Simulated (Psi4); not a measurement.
## Energy and gradient calculation of CF₃ (part 1 of 2)

CF₃, multiplicity 2, SMILES F[C](F)F, computed with TPSSh/def2-TZVPP, UKS (Psi4 1.11).

The geometry comes from this level: PBE0-D4/def2-TZVP.

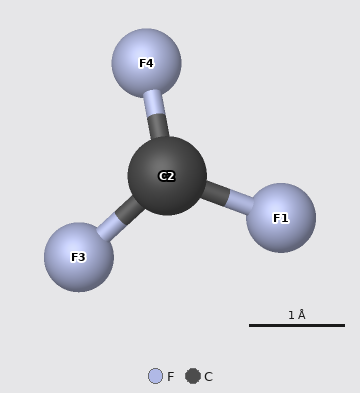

Fig. 1: The input geometry (ball-and-stick view, seen on its broad side; atoms are numbered from 1 in the order of the input). Bond lengths as drawn: C–F 1.31 Å.

## Input file (job.inp)
```
memory 1.6 GB

molecule mol {
  0 2
  F     -1.227500     0.024900     0.265400
  C     -0.039500    -0.059500    -0.286700
  F      0.658900    -1.044900     0.227300
  F      0.608100     1.079500    -0.205900
  symmetry c1
}

set {
  basis       def2-TZVPP
  reference   uks
  scf_type    df
  basis_guess true
}

energy_value, wavefunction = gradient("tpssh", return_wfn=True)
```

Launch command:
```bash
psi4 -i job.inp -o job.out -n 1
```

## Output
```
Psi4 1.11 release

gradient() will perform analytic gradient computation.

  //>>>>>>>>>>>>>>>>>>>>>>>>>>>>>>>>>>>//
  //    Guess SCF, def2-sv_p_ Basis    //
  //<<<<<<<<<<<<<<<<<<<<<<<<<<<<<<<<<<<//

   => Loading Basis Set <=

    Name: DEF2-SV_P_
    Role: ORBITAL
    Keyword: BASIS

         ---------------------------------------------------------
                           SCF Castup computation
         ---------------------------------------------------------
                                   SCF
                              UKS Reference
                        1 Threads,   1525 MiB Core
         ---------------------------------------------------------

  ==> Geometry <==

    Molecular point group: c1
    Full point group: C1

    Geometry (in Angstrom), charge = 0, multiplicity = 2:

       Center              X                  Y                   Z               Mass
    ------------   -----------------  -----------------  -----------------  -----------------
         F           -1.231506610415     0.018864726084     0.236291572879    18.998403162730
         C           -0.043506610415    -0.065535273916    -0.315808427121    12.000000000000
         F            0.654893389585    -1.050935273916     0.198191572879    18.998403162730
         F            0.604093389585     1.073464726084    -0.235008427121    18.998403162730

  Running in c1 symmetry.

  Rotational constants: A =      0.36476  B =      0.36467  C =      0.18864 [cm^-1]
  Rotational constants: A =  10935.35879  B =  10932.44683  C =   5655.21106 [MHz]
  Nuclear repulsion =  124.596026532847389

  Charge       = 0
  Multiplicity = 2
  Electrons    = 33
  Nalpha       = 17
  Nbeta        = 16

  ==> Algorithm <==

  SCF Algorithm Type is DF.
  DIIS enabled.
  MOM disabled.
  Fractional occupation disabled.
  Guess Type is SAD.
  Energy threshold   = 1.00e-08
  Density threshold  = 1.00e-08
  Integral threshold = 1.00e-12

  ==> Primary Basis <==

  Basis Set: DEF2-SV_P_
    Blend: DEF2-SV_P_
    Number of shells: 24
    Number of basis functions: 56
    Number of Cartesian functions: 60
    Spherical Harmonics?: true
    Max angular momentum: 2

  ==> DFT Potential <==

   => LibXC <=

    Version 7.1.2

   => Composite Functional: TPSSH <=

    TPSSh Hyb-GGA Exchange-Correlation Functional

    Deriv               =              1
    GGA                 =           TRUE
    Meta                =           TRUE

    Exchange Hybrid     =           TRUE
    MP2 Hybrid          =          FALSE

   => Exchange Functionals <=

    0.9000   Tao, Perdew, Staroverov & Scuseria

   => Exact (HF) Exchange <=

    0.1000               HF

   => Correlation Functionals <=

    1.0000   Tao, Perdew, Staroverov & Scuseria

   => LibXC Density Thresholds  <==

    XC_HYB_MGGA_XC_TPSSH:  1.00E-15

   => Molecular Quadrature <=

    Radial Scheme          =       TREUTLER
    Pruning Scheme         =           NONE
    Nuclear Scheme         =       TREUTLER

    Blocking Scheme        =         OCTREE
    BS radius alpha        =              1
    Pruning alpha          =              1
    Radial Points          =             75
    Spherical Points       =            302
    Total Points           =          87112
    Total Blocks           =            712
    Max Points             =            256
    Max Functions          =             55
    Weights Tolerance      =       1.00E-15

   => Loading Basis Set <=

    Name: (DEF2-SV_P_ AUX)
    Role: JKFIT
    Keyword: DF_BASIS_SCF

  ==> Integral Setup <==

  DFHelper Memory: AOs need 0.008 GiB; user supplied 0.805 GiB.
  SCF_SUBTYPE=INCORE selected. In-core MEM_DF algorithm will be used.
  Using in-core AOs.

  ==> MemDFJK: Density-Fitted J/K Matrices <==

    J tasked:                   Yes
    K tasked:                   Yes
    wK tasked:                   No
    Memory [MiB]:               824
    Algorithm:                 Core
    Schwarz Cutoff:           1E-12
    Mask sparsity (%):       0.1913
    Fitting Condition:        1E-10

   => Auxiliary Basis Set <=

  Basis Set: (DEF2-SV_P_ AUX)
    Blend: DEF2-UNIVERSAL-JKFIT
    Number of shells: 100
    Number of basis functions: 306
    Number of Cartesian functions: 368
    Spherical Harmonics?: true
    Max angular momentum: 4

  Cached 100.0% of DFT collocation blocks in 0.313 [GiB].

  Minimum eigenvalue in the overlap matrix is 2.2641310167E-02.
  Reciprocal condition number of the overlap matrix is 6.3195196015E-03.
    Using symmetric orthogonalization.

  ==> Pre-Iterations <==

  SCF Guess: Superposition of Atomic Densities via on-the-fly atomic UHF (no occupation information).

   -------------------------
    Irrep   Nso     Nmo
   -------------------------
     A         56      56
   -------------------------
    Total      56      56
   -------------------------

  ==> Iterations <==

                           Total Energy        Delta E     RMS |[F,P]|

   @DF-UKS iter SAD:  -337.14676279841467   -3.37147e+02   0.00000e+00
   @DF-UKS iter   1:  -337.25389309748897   -1.07130e-01   6.69245e-03 DIIS/ADIIS
   @DF-UKS iter   2:  -337.21543218097287    3.84609e-02   9.09755e-03 DIIS/ADIIS
   @DF-UKS iter   3:  -337.29512789978514   -7.96957e-02   8.59201e-04 DIIS/ADIIS
   @DF-UKS iter   4:  -337.29611002735976   -9.82128e-04   1.47438e-04 DIIS/ADIIS
   @DF-UKS iter   5:  -337.29614299818388   -3.29708e-05   3.45794e-05 DIIS
   @DF-UKS iter   6:  -337.29614515819031   -2.16001e-06   6.13132e-06 DIIS
   @DF-UKS iter   7:  -337.29614526803448   -1.09844e-07   1.99414e-06 DIIS
   @DF-UKS iter   8:  -337.29614527273139   -4.69691e-09   1.58402e-06 DIIS
   @DF-UKS iter   9:  -337.29614527528821   -2.55682e-09   3.49203e-07 DIIS
   @DF-UKS iter  10:  -337.29614527544970   -1.61492e-10   2.03176e-08 DIIS
   @DF-UKS iter  11:  -337.29614527545056   -8.52651e-13   3.33456e-09 DIIS
  Energy and wave function converged.

  ==> Post-Iterations <==

   Electrons on quadrature grid:
      Nalpha   =   17.0000036382 ; deviation = 3.638e-06
      Nbeta    =   16.0000035489 ; deviation = 3.549e-06
      Ntotal   =   33.0000071870 ; deviation = 7.187e-06

   @Spin Contamination Metric:   1.638785438E-03
   @S^2 Expected:                7.500000000E-01
   @S^2 Observed:                7.516387854E-01
   @S   Expected:                5.000000000E-01
   @S   Observed:                5.000000000E-01

    Orbital Energies [Eh]
    ---------------------

    Alpha Occupied:

       1A    -24.663440     2A    -24.663392     3A    -24.663374
       4A    -10.369780     5A     -1.298999     6A     -1.211237
       7A     -1.211174     8A     -0.680568     9A     -0.590290
      10A     -0.590264    11A     -0.560163    12A     -0.463939
      13A     -0.463927    14A     -0.432625    15A     -0.432594
      16A     -0.405376    17A     -0.247608

    Alpha Virtual:

      18A      0.165145    19A      0.172803    20A      0.172900
      21A      0.322219    22A      0.415303    23A      0.442284
      24A      0.442322    25A      1.032967    26A      1.033009
      27A      1.068516    28A      1.080155    29A      1.080185
      30A      1.235419    31A      1.292007    32A      1.330742
      33A      1.330795    34A      1.541229    35A      1.541247
      36A      1.655202    37A      1.682060    38A      1.682096
      39A      1.814267    40A      1.977307    41A      1.977453
      42A      2.965586    43A      2.995313    44A      2.995335
      45A      3.002120    46A      3.004226    47A      3.008133
      48A      3.008157    49A      3.150046    50A      3.150127
      51A      3.305023    52A      3.523341    53A      3.523418
      54A      3.700064    55A      3.847423    56A      3.847521

    Beta Occupied:

       1A    -24.659580     2A    -24.659533     3A    -24.659517
       4A    -10.352269     5A     -1.290339     6A     -1.203835
       7A     -1.203773     8A     -0.665758     9A     -0.581964
      10A     -0.581939    11A     -0.520212    12A     -0.455676
      13A     -0.455664    14A     -0.423508    15A     -0.423473
      16A     -0.402877

    Beta Virtual:

      17A     -0.095616    18A      0.177889    19A      0.203732
      20A      0.203825    21A      0.345931    22A      0.456824
      23A      0.456864    24A      0.462676    25A      1.037964
      26A      1.038005    27A      1.073315    28A      1.090605
      29A      1.090635    30A      1.252539    31A      1.293709
      32A      1.337278    33A      1.337333    34A      1.564451
      35A      1.564477    36A      1.693932    37A      1.693967
      38A      1.698952    39A      1.838983    40A      2.002390
      41A      2.002538    42A      2.970709    43A      3.001059
      44A      3.001079    45A      3.009314    46A      3.011177
      47A      3.015143    48A      3.015168    49A      3.165353
      50A      3.165436    51A      3.315672    52A      3.535466
      53A      3.535545    54A      3.712325    55A      3.860821
      56A      3.860922

    Final Occupation by Irrep:
              A
    DOCC [    16 ]
    SOCC [     1 ]
    NA   [    17 ]
    NB   [    16 ]

  @DF-UKS Final Energy:  -337.29614527545056

   => Energetics <=

    Nuclear Repulsion Energy =            124.5960265328473895
    One-Electron Energy =                -715.5643703201226344
    Two-Electron Energy =                 286.9268283814286633
    DFT Exchange-Correlation Energy =     -33.2546298696040026
    Empirical Dispersion Energy =           0.0000000000000000
    VV10 Nonlocal Energy =                  0.0000000000000000
    Total Energy =                       -337.2961452754505558

  UHF NO Occupations:
  HONO-2 :   15  A 1.9999121
  HONO-1 :   16  A 1.9994967
  HONO-0 :   17  A 1.0000000
  LUNO+0 :   18  A 0.0005033
  LUNO+1 :   19  A 0.0000879
  LUNO+2 :   20  A 0.0000878
  LUNO+3 :   21  A 0.0000596

Computation Completed

  //>>>>>>>>>>>>>>>>>>>>>>>>>>>>>>>>>>>//
  //               TPSSH               //
  //<<<<<<<<<<<<<<<<<<<<<<<<<<<<<<<<<<<//

   => Loading Basis Set <=

    Name: DEF2-TZVPP
    Role: ORBITAL
    Keyword: BASIS

         ---------------------------------------------------------
                                   SCF
                              UKS Reference
                        1 Threads,   1525 MiB Core
         ---------------------------------------------------------

  ==> Geometry <==

    Molecular point group: c1
    Full point group: C1

    Geometry (in Angstrom), charge = 0, multiplicity = 2:

       Center              X                  Y                   Z               Mass
    ------------   -----------------  -----------------  -----------------  -----------------
         F           -1.231506610415     0.018864726084     0.236291572879    18.998403162730
         C           -0.043506610415    -0.065535273916    -0.315808427121    12.000000000000
         F            0.654893389585    -1.050935273916     0.198191572879    18.998403162730
         F            0.604093389585     1.073464726084    -0.235008427121    18.998403162730

  Running in c1 symmetry.

  Rotational constants: A =      0.36476  B =      0.36467  C =      0.18864 [cm^-1]
  Rotational constants: A =  10935.35879  B =  10932.44683  C =   5655.21106 [MHz]
  Nuclear repulsion =  124.596026532847389

  Charge       = 0
  Multiplicity = 2
  Electrons    = 33
  Nalpha       = 17
  Nbeta        = 16

  ==> Algorithm <==

  SCF Algorithm Type is DF.
  DIIS enabled.
  MOM disabled.
  Fractional occupation disabled.
  Guess Type is SAD.
  Energy threshold   = 1.00e-08
  Density threshold  = 1.00e-08
  Integral threshold = 1.00e-12

  ==> Primary Basis <==

  Basis Set: DEF2-TZVPP
    Blend: DEF2-TZVPP
    Number of shells: 44
    Number of basis functions: 124
    Number of Cartesian functions: 144
    Spherical Harmonics?: true
    Max angular momentum: 3

  ==> DFT Potential <==

   => LibXC <=

    Version 7.1.2

   => Composite Functional: TPSSH <=

    TPSSh Hyb-GGA Exchange-Correlation Functional

    Deriv               =              1
    GGA                 =           TRUE
    Meta                =           TRUE

    Exchange Hybrid     =           TRUE
    MP2 Hybrid          =          FALSE

   => Exchange Functionals <=

    0.9000   Tao, Perdew, Staroverov & Scuseria

   => Exact (HF) Exchange <=

    0.1000               HF

   => Correlation Functionals <=

    1.0000   Tao, Perdew, Staroverov & Scuseria

   => LibXC Density Thresholds  <==

    XC_HYB_MGGA_XC_TPSSH:  1.00E-15

   => Molecular Quadrature <=

    Radial Scheme          =       TREUTLER
    Pruning Scheme         =           NONE
    Nuclear Scheme         =       TREUTLER

    Blocking Scheme        =         OCTREE
    BS radius alpha        =              1
    Pruning alpha          =              1
    Radial Points          =             75
    Spherical Points       =            302
    Total Points           =          88100
    Total Blocks           =            712
    Max Points             =            256
    Max Functions          =            121
    Weights Tolerance      =       1.00E-15

   => Loading Basis Set <=
```

Time and hardware: the Psi4 run behind this (4 atoms in its input) took 20 s (wall time) on one thread of Intel Xeon 6975P-C (Granite Rapids). The host was shared with other jobs, which can slow a run.
